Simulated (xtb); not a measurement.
Run report: C3H8SSi, single-point calculation

The run: single-point calculation of C3H8SSi. Method and program: GFN2-xTB (xtb 6.7.1 later snapshot).

The geometry comes from this level: GFN2-xTB.

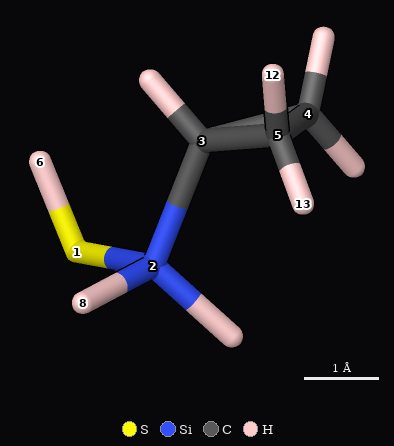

Figure 1. The structure (stick view, seen at a tilt; atoms are numbered from 1 in the order of the input). Bond lengths as drawn: C–C 1.49 to 1.51 Å, C–H 1.08 to 1.09 Å, C–Si 1.88 Å, H–S 1.33 Å, H–Si 1.46 Å and S–Si 2.15 Å.

**Input file (geom.xyz)**
```
13
C3H8SSi
S     -2.93240000    -0.62835000    -0.53973000
Si    -1.04943000    -0.98267000     0.44653000
C      0.08372000     0.48706000     0.15902000
C      1.10295000     0.45194000    -0.94828000
C      1.54820000     0.35302000     0.47059000
H     -2.97420000     0.68051000    -0.33748000
H     -0.55120000    -2.20085000    -0.17508000
H     -1.31419000    -1.15824000     1.87417000
H     -0.33883000     1.46615000     0.36180000
H      1.30134000     1.36532000    -1.48881000
H      1.16040000    -0.43291000    -1.56434000
H      2.05525000     1.19825000     0.91262000
H      1.90839000    -0.59924000     0.82898000
```

**File xtb.inp**
```
$chrg 0
$spin 0
$scc
   guess=goedecker
$end
```

Command:
```bash
xtb --sp --input xtb.inp --gfn 2 -- geom.xyz > run.log 2> xtb.err
```

**Log**
```
* xtb version 6.7.1
   ID    Z sym.   atoms
    1   16 S      1
    2   14 Si     2
    3    6 C      3-5
    4    1 H      6-13

           -------------------------------------------------
          |                Calculation Setup                |
           -------------------------------------------------

          program call               : xtb --sp --input xtb.inp --gfn 2 -- geom.xyz
          coordinate file            : geom.xyz
          omp threads                :                     1

           -------------------------------------------------
          |                 G F N 2 - x T B                 |
           -------------------------------------------------

      * Hamiltonian:
        H0-scaling (s, p, d)           1.850000    2.230000    2.230000
        zeta-weighting                 0.500000
      * Dispersion:
        s8                             2.700000
        a1                             0.520000
        a2                             5.000000
        s9                             5.000000
      * Repulsion:
        kExp                           1.500000    1.000000
        rExp                           1.000000
      * Coulomb:
        alpha                          2.000000
        third order                    shell-resolved
        anisotropic                    true
        a3                             3.000000
        a5                             4.000000
        cn-shift                       1.200000
        cn-exp                         4.000000
        max-rad                        5.000000

          ...................................................
          :                      SETUP                      :
          :.................................................:
          :  # basis functions                  40          :
          :  # atomic orbitals                  38          :
          :  # shells                           20          :
          :  # electrons                        30          :
          :  max. iterations                   250          :
          :  Hamiltonian                  GFN2-xTB          :
          :  restarted?                      false          :
          :  GBSA solvation                  false          :
          :  PC potential                    false          :
          :  electronic temp.          300.0000000     K    :
          :  accuracy                    1.0000000          :
          :  -> integral cutoff          0.2500000E+02      :
          :  -> integral neglect         0.1000000E-07      :
          :  -> SCF convergence          0.1000000E-05 Eh   :
          :  -> wf. convergence          0.1000000E-03 e    :
          :  Broyden damping             0.4000000          :
          :  net charge                          0          :
          :  unpaired electrons                  0          :
          ...................................................

 iter      E             dE          RMSdq      gap      omega  full diag
   1    -15.5533730 -0.155534E+02  0.699E+00    5.83       0.0  T
   2    -15.6513817 -0.980087E-01  0.252E+00    4.41       1.0  T
   3    -15.6552660 -0.388427E-02  0.258E+00    5.07       1.0  T
   4    -15.6620818 -0.681583E-02  0.920E-01    4.71       1.0  T
   5    -15.6615159  0.565917E-03  0.672E-01    4.82       1.0  T
   6    -15.6622477 -0.731830E-03  0.128E-01    4.72       1.0  T
   7    -15.6622632 -0.154754E-04  0.560E-02    4.71       1.0  T
   8    -15.6622664 -0.319119E-05  0.176E-02    4.71       1.6  T
   9    -15.6622669 -0.503307E-06  0.782E-03    4.71       3.5  T
  10    -15.6622669 -0.193500E-07  0.217E-03    4.71      12.8  T
  11    -15.6622669 -0.414649E-08  0.872E-04    4.71      31.8  T
  12    -15.6622669 -0.101542E-08  0.249E-04    4.71     111.5  T

   *** convergence criteria satisfied after 12 iterations ***

         #    Occupation            Energy/Eh            Energy/eV
      -------------------------------------------------------------
         1        2.0000           -0.7542293             -20.5236
       ...           ...                  ...                  ...
         9        2.0000           -0.4582224             -12.4689
        10        2.0000           -0.4522680             -12.3068
        11        2.0000           -0.4390070             -11.9460
        12        2.0000           -0.4335250             -11.7968
        13        2.0000           -0.4219622             -11.4822
        14        2.0000           -0.4101248             -11.1601
        15        2.0000           -0.3771408             -10.2625 (HOMO)
        16                         -0.2041870              -5.5562 (LUMO)
        17                         -0.1891544              -5.1472
        18                         -0.1799082              -4.8956
        19                         -0.1580262              -4.3001
        20                         -0.0972527              -2.6464
       ...                                ...                  ...
        38                          0.7032106              19.1353
      -------------------------------------------------------------
                  HL-Gap            0.1729538 Eh            4.7063 eV
             Fermi-level           -0.2906639 Eh           -7.9094 eV

 SCC (total)                   0 d,  0 h,  0 min,  0.006 sec
 SCC setup                      ...        0 min,  0.000 sec (  0.863%)
 Dispersion                     ...        0 min,  0.000 sec (  0.708%)
 classical contributions        ...        0 min,  0.000 sec (  0.123%)
 integral evaluation            ...        0 min,  0.001 sec ( 12.706%)
 iterations                     ...        0 min,  0.004 sec ( 58.456%)
 molecular gradient             ...        0 min,  0.002 sec ( 25.991%)
 printout                       ...        0 min,  0.000 sec (  1.009%)

         :::::::::::::::::::::::::::::::::::::::::::::::::::::
         ::                     SUMMARY                     ::
         :::::::::::::::::::::::::::::::::::::::::::::::::::::
         :: total energy             -15.472265142867 Eh    ::
         :: gradient norm              0.000918624750 Eh/a0 ::
         :: HOMO-LUMO gap              4.706313330171 eV    ::
         ::.................................................::
         :: SCC energy               -15.662249320836 Eh    ::
         :: -> isotropic ES            0.022774336298 Eh    ::
         :: -> anisotropic ES          0.002110954754 Eh    ::
         :: -> anisotropic XC          0.006199542837 Eh    ::
         :: -> dispersion             -0.008408024992 Eh    ::
         :: repulsion energy           0.189984177970 Eh    ::
         :: add. restraining           0.000000000000 Eh    ::
         :: total charge               0.000000000000 e     ::
         :::::::::::::::::::::::::::::::::::::::::::::::::::::

           -------------------------------------------------
          |                Property Printout                |
           -------------------------------------------------

    * Orbital Energies and Occupations

         #    Occupation            Energy/Eh            Energy/eV
      -------------------------------------------------------------
         1        2.0000           -0.7542293             -20.5236
       ...           ...                  ...                  ...
         3        2.0000           -0.6435094             -17.5108
         4        2.0000           -0.5748277             -15.6419
         5        2.0000           -0.5624662             -15.3055
         6        2.0000           -0.5283734             -14.3778
         7        2.0000           -0.5016746             -13.6513
         8        2.0000           -0.4843546             -13.1800
         9        2.0000           -0.4582224             -12.4689
        10        2.0000           -0.4522680             -12.3068
        11        2.0000           -0.4390070             -11.9460
        12        2.0000           -0.4335250             -11.7968
        13        2.0000           -0.4219622             -11.4822
        14        2.0000           -0.4101248             -11.1601
        15        2.0000           -0.3771408             -10.2625 (HOMO)
        16                         -0.2041870              -5.5562 (LUMO)
        17                         -0.1891544              -5.1472
        18                         -0.1799082              -4.8956
        19                         -0.1580262              -4.3001
        20                         -0.0972527              -2.6464
        21                         -0.0700385              -1.9058
        22                         -0.0484964              -1.3197
        23                         -0.0164993              -0.4490
        24                         -0.0027657              -0.0753
        25                          0.0382840               1.0418
        26                          0.0468008               1.2735
       ...                                ...                  ...
        38                          0.7032106              19.1353
      -------------------------------------------------------------
                  HL-Gap            0.1729538 Eh            4.7063 eV
             Fermi-level           -0.2906639 Eh           -7.9094 eV

     #   Z          covCN         q      C6AA      α(0)
     1  16          1.797    -0.416   159.478    21.256
     2  14          3.605     0.493    98.193    19.028
     3   6          3.756    -0.120    22.852     6.816
     4   6          3.812    -0.058    21.617     6.618
     5   6          3.813    -0.064    21.714     6.633
     6   1          0.923     0.162     1.312     1.791
     7   1          0.920    -0.069     4.596     3.353
     8   1          0.919    -0.070     4.614     3.360
     9   1          0.925     0.025     2.666     2.553
    10   1          0.926     0.035     2.517     2.481
    11   1          0.926     0.030     2.583     2.513
    12   1          0.926     0.033     2.540     2.492
    13   1          0.926     0.019     2.745     2.591

 Mol. C6AA /au·bohr⁶  :       2485.321613
 Mol. C8AA /au·bohr⁸  :      85851.145617
 Mol. α(0) /au        :         81.484791

Wiberg/Mayer (AO) data.
largest (>0.10) Wiberg bond orders for each atom

 ---------------------------------------------------------------------------
     #   Z sym  total        # sym  WBO       # sym  WBO       # sym  WBO
 ---------------------------------------------------------------------------
     1  16      2.034 --     2      0.958     6      0.954
     2  14      3.683 --     1      0.958     3      0.901     7      0.889
                             8      0.882
     3   6      3.931 --     9      0.977     5      0.976     4      0.970
                             2      0.901
     4   6      3.952 --     5      0.997    11      0.984    10      0.980
                             3      0.970
     5   6      3.950 --     4      0.997    13      0.987    12      0.980
                             3      0.976
     6   1      0.974 --     1      0.954
     7   1      0.995 --     2      0.889
     8   1      0.995 --     2      0.882
     9   1      0.999 --     3      0.977
    10   1      0.999 --     4      0.980
    11   1      0.999 --     4      0.984
    12   1      0.998 --     5      0.980
    13   1      1.000 --     5      0.987
 ---------------------------------------------------------------------------

Topologies differ in total number of bonds
Writing topology from bond orders to xtbtopo.mol

molecular dipole:
                 x           y           z       tot (Debye)
 q only:        0.670       0.212       0.441
   full:        1.047       0.450       0.514       3.178
molecular quadrupole (traceless):
                xx          xy          yy          xz          yz          zz
 q only:       -5.839      -4.024       3.492      -3.115      -1.475       2.347
  q+dip:      -10.376      -5.389       7.147      -4.991      -1.007       3.228
   full:       -8.788      -5.349       6.723      -4.285      -1.218       2.065

           -------------------------------------------------
          | TOTAL ENERGY              -15.472265142867 Eh   |
          | GRADIENT NORM               0.000918624750 Eh/α |
          | HOMO-LUMO GAP               4.706313330171 eV   |
           -------------------------------------------------

------------------------------------------------------------------------
------------------------------------------------------------------------
 total:
 *  cpu-time:     0 d,  0 h,  0 min,  0.012 sec
 * ratio c/w:     1.000 speedup
 SCF:
 *  cpu-time:     0 d,  0 h,  0 min,  0.006 sec
 * ratio c/w:     1.000 speedup
```

**Standard error**
```
normal termination of xtb
```

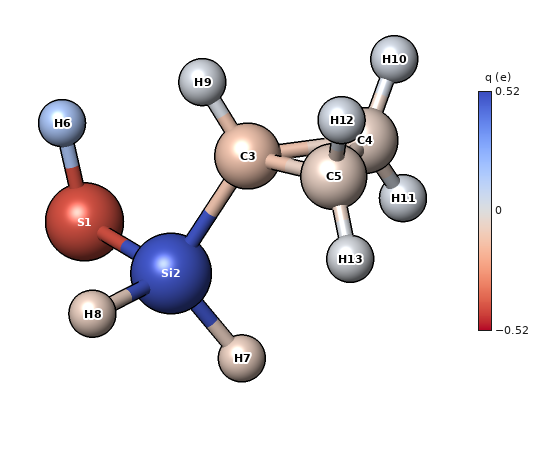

Figure 2. Mulliken charges, as the colour of each atom (ball-and-stick view, seen at a tilt; atoms are numbered from 1 in the order of the input). By element: S −0.42, Si +0.49, C −0.12 to −0.06 and H −0.07 to +0.16 e.

**Summary**

```csv
quantity,value
outcome,converged
electrons treated,30
total energy,−15.472265 hartree
dispersion energy,−0.008408 hartree
basis functions,40
HOMO,−10.26 eV
LUMO,−5.56 eV
dipole moment,3.18 D
hardware,"1 thread of Arm Neoverse V2, 24 GiB of memory available, shared host"
peak memory,0.073 GiB
```
